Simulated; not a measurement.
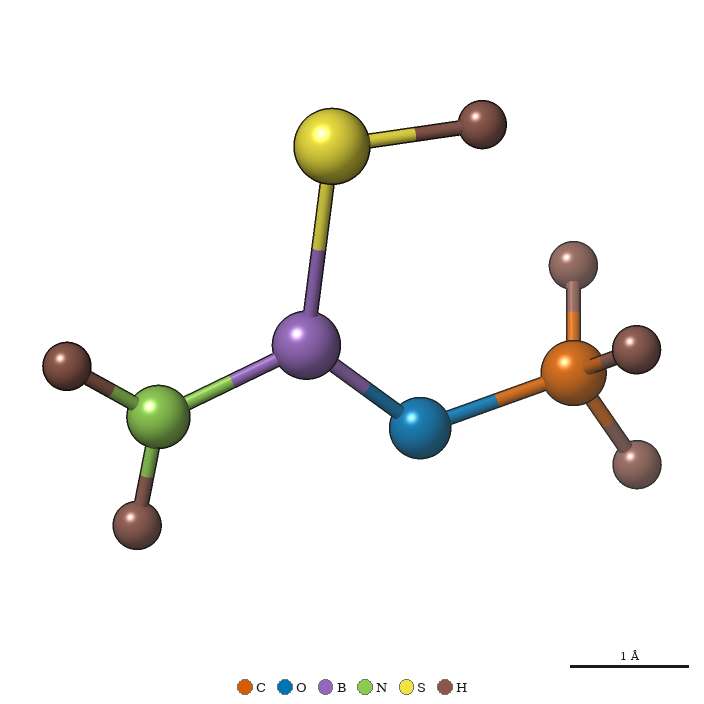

Starting geometry of the run.

The calculation was set up as follows.

```yaml
crystal:
  periodic: [false, false, false]
  atoms:
    - {symbol: C, position_ang: [-0.090800, 1.458164, -0.806772]}
    - {symbol: O, position_ang: [0.157787, 0.077727, -0.816875]}
    - {symbol: B, position_ang: [0.078685, -0.728819, 0.281587]}
    - {symbol: N, position_ang: [0.360577, -2.092201, 0.107295]}
    - {symbol: S, position_ang: [-0.368721, -0.167731, 1.976627]}
    - {symbol: H, position_ang: [0.602163, 1.987923, -0.144320]}
    - {symbol: H, position_ang: [0.053278, 1.828167, -1.822450]}
    - {symbol: H, position_ang: [-1.118652, 1.680640, -0.500554]}
    - {symbol: H, position_ang: [0.330048, -2.769146, 0.846087]}
    - {symbol: H, position_ang: [0.612208, -2.459986, -0.793102]}
    - {symbol: H, position_ang: [-0.551171, 1.128263, 1.692975]}
basis:
  gaussian: {orbitals: def2-SVP}
hamiltonian: {xc: {name: revPBE}}
md: {timestep: 0.5 fs, n_steps: 50, ensemble: nvt_nose_hoover, temperature: 500, initial_velocities: maxwell_boltzmann, seed: 879}
```

It was started with:

```sh
dft run in.yaml --threads 4 --pin off --events-out ev --progress --plain --max-ram 10444MiB
```

Output (its end):

```
mean field -16175.20020633 eV, -594.4276436380 hartree, gradient 9.2e-6 eV, S^2 0.000000; 1 other end points of the search recorded, 0 dependent functions left out
the calculation of the forces begins
reference -16175.20024912 eV, -594.4276452107 hartree; 24, 24 occupied and 80, 80 virtual orbitals, 1180 factors
md step    50: t =    25.00 fs  T =   272.9 K  F+E_penalty+E_count = -16175.20020633 eV  E_kin = 0.317477 eV  conserved = -16174.88944266 eV  (30 SCF iters)
Total energy: -16175.20024912 eV, -594.4276452107 hartree
Atom 0 at    -0.069905     1.492741    -0.851790 Å, force    -0.013565    -0.703272     0.434877 eV/Å
Atom 1 at     0.128680     0.055684    -0.853857 Å, force     0.357246     1.180854     0.323860 eV/Å
Atom 2 at     0.080523    -0.751509     0.271534 Å, force     0.132758     0.162929     0.336509 eV/Å
Atom 3 at     0.470035    -2.132084     0.082250 Å, force    -1.371369    -1.029840    -0.642680 eV/Å
Atom 4 at    -0.410508    -0.150044     2.034555 Å, force     0.084587    -0.776057    -0.678108 eV/Å
Atom 5 at     0.650640     2.136347    -0.301736 Å, force     0.558755    -0.544338     0.094209 eV/Å
Atom 6 at    -0.090347     1.858480    -1.872821 Å, force     0.076316    -0.013434    -0.850450 eV/Å
Atom 7 at    -1.025916     1.743132    -0.400151 Å, force    -0.890424     0.043040     0.288614 eV/Å
Atom 8 at    -0.089466    -2.859180     0.608873 Å, force     0.938254     0.867731    -0.341061 eV/Å
Atom 9 at     0.478011    -2.433933    -0.934704 Å, force     0.072084     0.465252     1.193288 eV/Å
Atom 10 at     0.006290     1.123876     1.915986 Å, force     0.055358     0.347135    -0.159058 eV/Å
Dipole moment:    -0.090588     0.128322    -0.287349 e Å
```

The calculation finished and met its thresholds.

Cost: the calculation behind this (11 atoms in its input) took 51 s (wall time) on 4 threads of Arm Neoverse V1. The host was shared, and the program was a development build.
